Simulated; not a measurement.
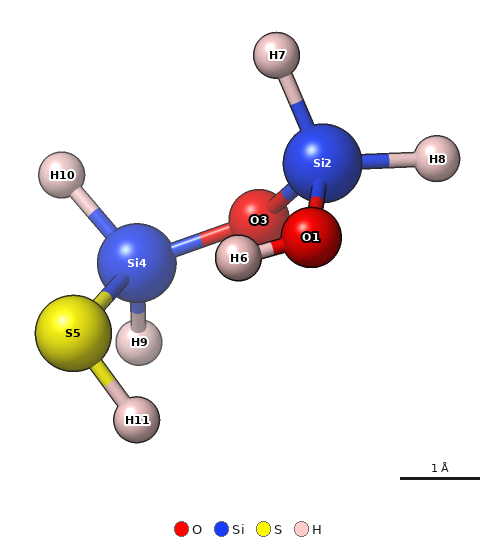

Figure 1. The starting structure (ball-and-stick view, seen at a tilt; atoms are numbered from 1 in the order of the input). Bond lengths as drawn: H–O 0.98 Å, H–S 1.36 Å, H–Si 1.49 to 1.51 Å, O–Si 1.67 to 1.69 Å and S–Si 2.18 Å.

# Nudged elastic band, with input and output: Si$_{2}$H$_{6}$SO$_{2}$

Si$_{2}$H$_{6}$SO$_{2}$, computed with RKS PBE/def2-SVP.

It belongs to a series of runs on one base structure; here: band between the two ends. Figures and captions count atoms from 1; the log counts them from 0 in places.

### Input
```yaml
crystal:
  periodic: [false, false, false]
  atoms:
    - { symbol: O, position_ang: [-0.726401, 1.715064, 0.972116] }
    - { symbol: Si, position_ang: [-1.392589, 0.185041, 0.924864] }
    - { symbol: O, position_ang: [-0.767571, -0.69604, -0.378095] }
    - { symbol: Si, position_ang: [0.777365, -1.071636, -0.881599] }
    - { symbol: S, position_ang: [2.163237, 0.568185, -0.5008] }
    - { symbol: H, position_ang: [0.252326, 1.703243, 0.916486] }
    - { symbol: H, position_ang: [-1.106308, -0.607697, 2.171952] }
    - { symbol: H, position_ang: [-2.85858, 0.353756, 0.703184] }
    - { symbol: H, position_ang: [0.725146, -1.372889, -2.346151] }
    - { symbol: H, position_ang: [1.36339, -2.207266, -0.094786] }
    - { symbol: H, position_ang: [1.635186, 1.373339, -1.466572] }
basis:
  gaussian: { orbitals: def2-SVP }
hamiltonian:
  xc: pbe
neb:
  order_check: false
  images: 7
  f_tol: 0.03
  max_iterations: 60
  initial_path: idpp
  final_atoms:
    - { symbol: O, position_ang: [-2.5981349, 0.3897366, 0.9770095] }
    - { symbol: Si, position_ang: [-0.94016334, 0.54273129, 1.13303904] }
    - { symbol: O, position_ang: [-0.16829119, 0.29660511, -0.33769312] }
    - { symbol: Si, position_ang: [0.81761006, -0.82081521, -1.09877932] }
    - { symbol: S, position_ang: [2.87257916, -0.70546268, -0.45186387] }
    - { symbol: H, position_ang: [-3.03418047, 1.09112189, 0.46244377] }
    - { symbol: H, position_ang: [-0.56321512, 1.92596867, 1.57950562] }
    - { symbol: H, position_ang: [-0.54428889, -0.51428506, 2.1153834] }
    - { symbol: H, position_ang: [0.70840878, -0.54305018, -2.56687509] }
    - { symbol: H, position_ang: [0.41762162, -2.2280429, -0.76122319] }
    - { symbol: H, position_ang: [3.09725529, 0.50859247, -1.03034774] }
```

Launch command:
```bash
dft run input.yaml --threads 2 --pin off --max-ram 3072MiB --backend cpu --events-out ev --progress --plain --runs-dir out
```

### Output
```
Engine: dft, aarch64-unknown-linux-gnu
Functional definition: PBE
  parameter kappa = 0.804
  parameter beta = 0.06672455060314922
  exchange = pbe_x(kappa = kappa, mu = beta*pi^2/3)
  correlation = pbe_c(beta = beta)
1231 factors; their error is unknown
mean field evaluation 1: about -30748.0632 eV, gradient 7.3e1 eV
mean field evaluation 2: about -30698.7629 eV, gradient 1.7e2 eV
mean field evaluation 4: about -30757.1681 eV, gradient 1.3e1 eV
mean field evaluation 8: about -30757.5198 eV, gradient 2.6e-1 eV
mean field evaluation 16: about -30757.4325 eV, gradient 1.5e-4 eV
mean field -30757.43253197 eV, -1130.3147974133 hartree, gradient 2.1e-5 eV, S^2 0.000000; 0 other end points of the search recorded, 0 dependent functions left out
the calculation of the forces begins
reference -30757.43257018 eV, -1130.3147988176 hartree; 33, 33 occupied and 79, 79 virtual orbitals, 1231 factors
1231 factors; their error is unknown
mean field evaluation 32: about -30757.3568 eV, gradient 5.3e-4 eV
mean field -30757.35682811 eV, -1130.3120153479 hartree, gradient 2.7e-5 eV, S^2 0.000000; 0 other end points of the search recorded, 0 dependent functions left out
[... from here on the field's lines of each further geometry are left out, up to the last ...]
NEB iter   1: max|band force component| = 1.601e0 eV/Å  barrier→ = 0.5016 eV  barrier← = 0.4259 eV  Δτ_max = 0.1973 Å  (246 SCF iters)
NEB iter   2: max|band force component| = 5.105e-1 eV/Å  barrier→ = 0.2114 eV  barrier← = 0.1357 eV  Δτ_max = 0.2000 Å  (197 SCF iters)
NEB iter   3: max|band force component| = 3.370e-1 eV/Å  barrier→ = 0.1359 eV  barrier← = 0.0602 eV  CI = image 4  Δτ_max = 0.0562 Å  (200 SCF iters)
NEB iter   4: max|band force component| = 1.969e-1 eV/Å  barrier→ = 0.1201 eV  barrier← = 0.0444 eV  CI = image 4  Δτ_max = 0.0845 Å  (206 SCF iters)
NEB iter   5: max|band force component| = 9.736e-2 eV/Å  barrier→ = 0.1157 eV  barrier← = 0.0400 eV  CI = image 4  Δτ_max = 0.1048 Å  (205 SCF iters)
NEB iter   6: max|band force component| = 7.348e-2 eV/Å  barrier→ = 0.1130 eV  barrier← = 0.0373 eV  CI = image 5  Δτ_max = 0.0577 Å  (201 SCF iters)
NEB iter   7: max|band force component| = 8.631e-2 eV/Å  barrier→ = 0.1118 eV  barrier← = 0.0361 eV  CI = image 5  Δτ_max = 0.0289 Å  (205 SCF iters)
NEB iter   8: max|band force component| = 7.919e-2 eV/Å  barrier→ = 0.1110 eV  barrier← = 0.0353 eV  CI = image 5  Δτ_max = 0.0290 Å  (204 SCF iters)
NEB iter   9: max|band force component| = 5.305e-2 eV/Å  barrier→ = 0.1106 eV  barrier← = 0.0349 eV  CI = image 5  Δτ_max = 0.0290 Å  (205 SCF iters)
NEB iter  10: max|band force component| = 5.386e-2 eV/Å  barrier→ = 0.1093 eV  barrier← = 0.0336 eV  CI = image 5  Δτ_max = 0.0291 Å  (201 SCF iters)
NEB iter  11: max|band force component| = 8.566e-2 eV/Å  barrier→ = 0.1083 eV  barrier← = 0.0326 eV  CI = image 5  Δτ_max = 0.0145 Å  (202 SCF iters)
NEB iter  12: max|band force component| = 6.103e-2 eV/Å  barrier→ = 0.1074 eV  barrier← = 0.0317 eV  CI = image 5  Δτ_max = 0.0145 Å  (199 SCF iters)
NEB iter  13: max|band force component| = 4.405e-2 eV/Å  barrier→ = 0.1064 eV  barrier← = 0.0307 eV  CI = image 5  Δτ_max = 0.0145 Å  (192 SCF iters)
NEB iter  14: max|band force component| = 4.070e-2 eV/Å  barrier→ = 0.1053 eV  barrier← = 0.0296 eV  CI = image 5  Δτ_max = 0.0145 Å  (197 SCF iters)
NEB iter  15: max|band force component| = 4.313e-2 eV/Å  barrier→ = 0.1044 eV  barrier← = 0.0287 eV  CI = image 5  Δτ_max = 0.0289 Å  (198 SCF iters)
NEB iter  16: max|band force component| = 4.815e-2 eV/Å  barrier→ = 0.1033 eV  barrier← = 0.0276 eV  CI = image 5  Δτ_max = 0.0422 Å  (199 SCF iters)
NEB iter  17: max|band force component| = 9.807e-2 eV/Å  barrier→ = 0.1019 eV  barrier← = 0.0262 eV  CI = image 4  Δτ_max = 0.0580 Å  (196 SCF iters)
NEB iter  18: max|band force component| = 1.213e-1 eV/Å  barrier→ = 0.1024 eV  barrier← = 0.0266 eV  CI = image 4  Δτ_max = 0.0291 Å  (203 SCF iters)
NEB iter  19: max|band force component| = 1.529e-1 eV/Å  barrier→ = 0.1022 eV  barrier← = 0.0265 eV  CI = image 5  Δτ_max = 0.0146 Å  (206 SCF iters)
NEB iter  20: max|band force component| = 7.829e-2 eV/Å  barrier→ = 0.1009 eV  barrier← = 0.0252 eV  CI = image 4  Δτ_max = 0.0145 Å  (208 SCF iters)
NEB iter  21: max|band force component| = 3.669e-2 eV/Å  barrier→ = 0.1005 eV  barrier← = 0.0248 eV  CI = image 4  Δτ_max = 0.0291 Å  (206 SCF iters)
NEB iter  22: max|band force component| = 4.974e-2 eV/Å  barrier→ = 0.1001 eV  barrier← = 0.0244 eV  CI = image 4  Δτ_max = 0.0145 Å  (206 SCF iters)
NEB iter  23: max|band force component| = 1.352e-2 eV/Å  barrier→ = 0.0997 eV  barrier← = 0.0240 eV  CI = image 4  Δτ_max = 0.0120 Å  (204 SCF iters)
the calculation of the forces begins
reference -30757.35190141 eV, -1130.3118342950 hartree; 33, 33 occupied and 79, 79 virtual orbitals, 1231 factors
1231 factors; their error is unknown
mean field -30757.33302710 eV, -1130.3111406766 hartree, gradient 1.7e-5 eV, S^2 0.000000; 1 other end points of the search recorded, 0 dependent functions left out
the calculation of the forces begins
reference -30757.33306614 eV, -1130.3111421117 hartree; 33, 33 occupied and 79, 79 virtual orbitals, 1231 factors
NEB iter  24: max|band force component| = 1.352e-2 eV/Å  barrier→ = 0.0995 eV  barrier← = 0.0238 eV  CI = image 4  Δτ_max = 0.0000 Å  (227 SCF iters)
```

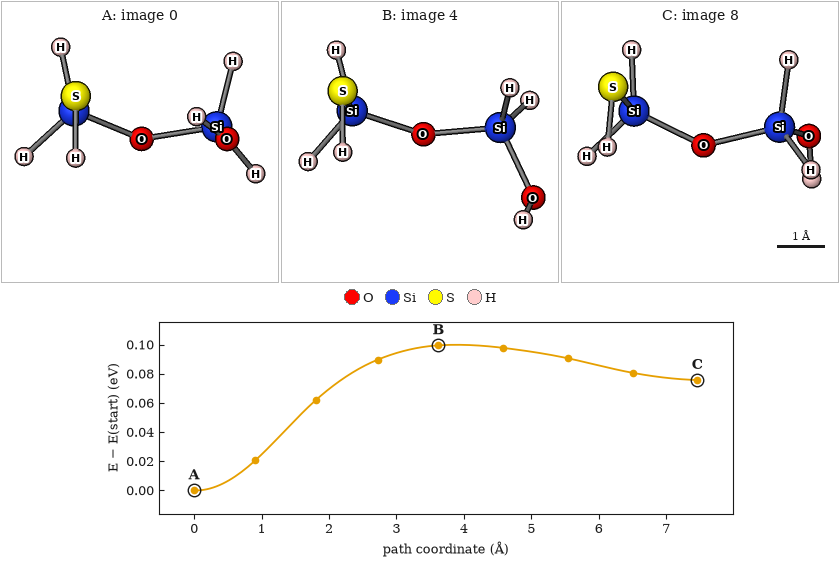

Figure 2. Images of the last band (counted from 0; ball-and-stick, seen at a tilt) above the energy along the path; the line is a cubic interpolation that uses the forces. The highest image is number 4, 0.100 eV above the start and 0.024 eV above the end (the climbing image); the end lies 0.076 eV above the start. The path is 7.46 Å long. The band converged in 24 iterations.

```
Total energy: -30757.33306614 eV, -1130.3111421117 hartree
Atom 0 at    -1.915885     1.899211     0.163518 Å, force     0.004280    -0.005723     0.001976 eV/Å
Atom 1 at    -1.373585     0.437705     0.765119 Å, force    -0.002615     0.001829    -0.001314 eV/Å
Atom 2 at    -0.499641    -0.400014    -0.395327 Å, force     0.003116     0.008916     0.000884 eV/Å
Atom 3 at     0.899816    -1.234569    -0.752585 Å, force    -0.002023    -0.004091     0.000225 eV/Å
Atom 4 at     2.654172    -0.457463     0.242627 Å, force     0.001807     0.002474    -0.000978 eV/Å
Atom 5 at    -1.232177     2.574364     0.012428 Å, force    -0.002162     0.003108     0.001070 eV/Å
Atom 6 at    -0.489730     0.628833     1.967451 Å, force    -0.001304    -0.002578     0.001781 eV/Å
Atom 7 at    -2.614148    -0.330994     1.079956 Å, force    -0.000989    -0.001825    -0.003553 eV/Å
Atom 8 at     1.077581    -1.166416    -2.238889 Å, force    -0.000600    -0.002058    -0.000266 eV/Å
Atom 9 at     0.809561    -2.651500    -0.268875 Å, force    -0.000024     0.002209     0.002909 eV/Å
Atom 10 at     2.749236     0.643942    -0.554826 Å, force     0.000514    -0.002260    -0.002734 eV/Å
Dipole moment:     0.184992     0.238476    -0.100035 e Å
this run last wrote the band of iteration 24 to [file]; this run last wrote the band within `neb.f_tol` of iteration 23 to [file]
```

### The last band as extended XYZ (Å, eV, eV/Å)
```
11
Properties=species:S:1:pos:R:3:forces:R:3 image=0 energy=-30757.43253
O    -0.7264    1.7151    0.9721    0.0053  -0.0043  -0.0053
Si   -1.3926    0.1850    0.9249    0.0053  -0.0047  -0.0028
O    -0.7676   -0.6960   -0.3781   -0.0010  -0.0015   0.0078
Si    0.7774   -1.0716   -0.8816   -0.0012   0.0004   0.0020
S     2.1632    0.5682   -0.5008    0.0050   0.0016   0.0063
H     0.2523    1.7032    0.9165   -0.0081   0.0032   0.0083
H    -1.1063   -0.6077    2.1720    0.0001   0.0025   0.0002
H    -2.8586    0.3538    0.7032   -0.0020   0.0030  -0.0011
H     0.7251   -1.3729   -2.3462   -0.0017  -0.0054  -0.0069
H     1.3634   -2.2073   -0.0948   -0.0022   0.0030  -0.0035
H     1.6352    1.3733   -1.4666    0.0004   0.0022  -0.0049
11
Properties=species:S:1:pos:R:3:forces:R:3 image=1 energy=-30757.41194
O    -0.9908    1.8367    0.7051    0.0188  -0.0069   0.0034
Si   -1.3832    0.2223    0.8876   -0.0059  -0.0040  -0.0014
O    -0.7742   -0.7125   -0.3808   -0.0022   0.0001   0.0022
Si    0.7694   -1.1297   -0.8612    0.0008   0.0065  -0.0008
S     2.2311    0.3702   -0.2628   -0.0055   0.0121   0.0002
H    -0.0314    2.0047    0.7733    0.0171  -0.0109  -0.0012
H    -0.8364   -0.3375    2.1734   -0.0111  -0.0099   0.0019
H    -2.8703    0.1392    0.8217   -0.0033   0.0111  -0.0082
H     0.7769   -1.2686   -2.3520   -0.0008  -0.0085   0.0029
H     1.2235   -2.3856   -0.1796    0.0080   0.0039   0.0072
H     1.9504    1.2038   -1.3040   -0.0161   0.0065  -0.0063
11
Properties=species:S:1:pos:R:3:forces:R:3 image=2 energy=-30757.37021
O    -1.3260    1.9268    0.5318    0.0138   0.0001   0.0010
Si   -1.3893    0.2848    0.8397   -0.0030  -0.0058   0.0054
O    -0.6980   -0.6187   -0.4007   -0.0021  -0.0030  -0.0023
Si    0.8146   -1.1842   -0.8264    0.0009  -0.0017  -0.0002
S     2.4109    0.1070   -0.1257   -0.0048   0.0147  -0.0001
H    -0.4484    2.3327    0.6430    0.0184  -0.0069   0.0048
H    -0.6824   -0.0550    2.1242   -0.0100  -0.0104   0.0023
H    -2.8386   -0.0630    0.8738   -0.0071   0.0094  -0.0105
H     0.8626   -1.2810   -2.3201   -0.0016  -0.0071   0.0019
H     1.0864   -2.5062   -0.1732    0.0070   0.0026   0.0078
H     2.2735    0.9999   -1.1459   -0.0115   0.0080  -0.0102
11
Properties=species:S:1:pos:R:3:forces:R:3 image=3 energy=-30757.34290
O    -1.6555    1.9575    0.3585    0.0059   0.0005  -0.0005
Si   -1.3937    0.3649    0.7914   -0.0011  -0.0024  -0.0075
O    -0.5885   -0.4768   -0.4189    0.0006   0.0005   0.0076
Si    0.8644   -1.2190   -0.7744   -0.0033   0.0042  -0.0024
S     2.5776   -0.1829    0.0469    0.0007   0.0044  -0.0032
H    -0.8699    2.5311    0.3550    0.0068  -0.0004   0.0081
H    -0.5849    0.2637    2.0562   -0.0060  -0.0054   0.0029
H    -2.7563   -0.2264    0.9316   -0.0031   0.0013  -0.0058
H     0.9727   -1.2794   -2.2672   -0.0011  -0.0077   0.0009
H     0.9279   -2.5834   -0.1550    0.0037   0.0013   0.0055
H     2.5715    0.7938   -0.9035   -0.0031   0.0037  -0.0057
11
Properties=species:S:1:pos:R:3:forces:R:3 image=4 energy=-30757.33303
O    -1.9159    1.8992    0.1635    0.0043  -0.0057   0.0020
Si   -1.3736    0.4377    0.7651   -0.0026   0.0018  -0.0013
O    -0.4996   -0.4000   -0.3953    0.0031   0.0089   0.0009
Si    0.8998   -1.2346   -0.7526   -0.0020  -0.0041   0.0002
S     2.6542   -0.4575    0.2426    0.0018   0.0025  -0.0010
H    -1.2322    2.5744    0.0124   -0.0022   0.0031   0.0011
H    -0.4897    0.6288    1.9675   -0.0013  -0.0026   0.0018
H    -2.6141   -0.3310    1.0800   -0.0010  -0.0018  -0.0036
H     1.0776   -1.1664   -2.2389   -0.0006  -0.0021  -0.0003
H     0.8096   -2.6515   -0.2689    0.0000   0.0022   0.0029
H     2.7492    0.6439   -0.5548    0.0005  -0.0023  -0.0027
11
Properties=species:S:1:pos:R:3:forces:R:3 image=5 energy=-30757.33476
O    -2.1865    1.7720    0.0710    0.0021  -0.0040  -0.0001
Si   -1.3321    0.5056    0.7451    0.0029  -0.0054  -0.0080
O    -0.3837   -0.2346   -0.4225    0.0047   0.0021   0.0007
Si    0.9329   -1.2012   -0.7605   -0.0038  -0.0009   0.0101
S     2.6843   -0.7265    0.4112   -0.0014   0.0028  -0.0071
H    -1.6508    2.5224   -0.2393   -0.0052   0.0048   0.0022
H    -0.4216    0.9701    1.8488    0.0001   0.0041   0.0022
H    -2.3760   -0.4465    1.2325    0.0019  -0.0013  -0.0013
H     1.2195   -1.0346   -2.2219    0.0004   0.0003   0.0002
H     0.6507   -2.6323   -0.4088   -0.0046  -0.0003  -0.0014
H     2.9286    0.4488   -0.2349    0.0029  -0.0023   0.0027
11
Properties=species:S:1:pos:R:3:forces:R:3 image=6 energy=-30757.34189
O    -2.4048    1.5747   -0.0347    0.0006  -0.0027  -0.0034
Si   -1.3089    0.5694    0.7245    0.0003   0.0038   0.0122
O    -0.1552    0.0427   -0.3700   -0.0082   0.0062  -0.0120
Si    0.9784   -1.1218   -0.7455    0.0115   0.0075  -0.0068
S     2.7622   -0.9966    0.4615    0.0065  -0.0091   0.0134
H    -2.0514    2.4335   -0.3250   -0.0068  -0.0015  -0.0012
H    -0.5900    1.2868    1.8332    0.0003   0.0031   0.0019
H    -2.1148   -0.5883    1.2231    0.0029  -0.0012   0.0013
H     1.3129   -0.9345   -2.1940   -0.0036  -0.0019   0.0001
H     0.4547   -2.5004   -0.4634    0.0000   0.0015  -0.0024
H     3.1822    0.1777   -0.0891   -0.0034  -0.0058  -0.0031
11
Properties=species:S:1:pos:R:3:forces:R:3 image=7 energy=-30757.35186
O    -2.5298    1.3113   -0.0964   -0.0067  -0.0020  -0.0001
Si   -1.2490    0.6384    0.7388    0.0003  -0.0017   0.0060
O     0.0001    0.2436   -0.3087    0.0050   0.0028  -0.0026
Si    0.9914   -1.0221   -0.7653   -0.0034  -0.0097   0.0032
S     2.7107   -1.2550    0.5162   -0.0014   0.0022  -0.0018
H    -2.3674    2.1946   -0.4706   -0.0014   0.0005  -0.0024
H    -0.6905    1.6066    1.7427   -0.0004   0.0038  -0.0017
H    -1.8012   -0.5989    1.3745    0.0033   0.0013   0.0014
H     1.4201   -0.7401   -2.1727    0.0004   0.0040  -0.0016
H     0.2792   -2.3394   -0.6462    0.0050   0.0062  -0.0031
H     3.3016   -0.0959    0.1085   -0.0008  -0.0074   0.0028
11
Properties=species:S:1:pos:R:3:forces:R:3 image=8 energy=-30757.35683
O    -2.7698    0.0025    0.4297    0.0140   0.0072   0.0058
Si   -1.2201    0.4390    0.8818   -0.0081  -0.0086  -0.0028
O    -0.1408    0.2438   -0.3895   -0.0068   0.0026   0.0009
Si    1.1368   -0.7336   -0.8502    0.0059   0.0156  -0.0017
S     2.9781   -0.2404    0.1603    0.0002  -0.0052  -0.0032
H    -3.1960    0.5913   -0.2173   -0.0033  -0.0039  -0.0029
H    -1.1565    1.8885    1.2688   -0.0003  -0.0008   0.0008
H    -0.8722   -0.4806    2.0098   -0.0016   0.0038  -0.0005
H     1.2828   -0.5603   -2.3311    0.0006  -0.0042   0.0011
H     0.8974   -2.1669   -0.4725    0.0030  -0.0011   0.0006
H     3.1256    0.9599   -0.4692   -0.0036  -0.0056   0.0019
```

### Key numbers

- outcome: converged
- barrier, forward: 0.100 eV
- barrier, backward: 0.024 eV
- hardware: 2 threads of Arm Neoverse V1, 24 GiB of memory available, shared host
- wall time: 5.8 min (CPU time 11 min)
- peak memory: 0.15 GiB

The order of the saddle point was not checked.
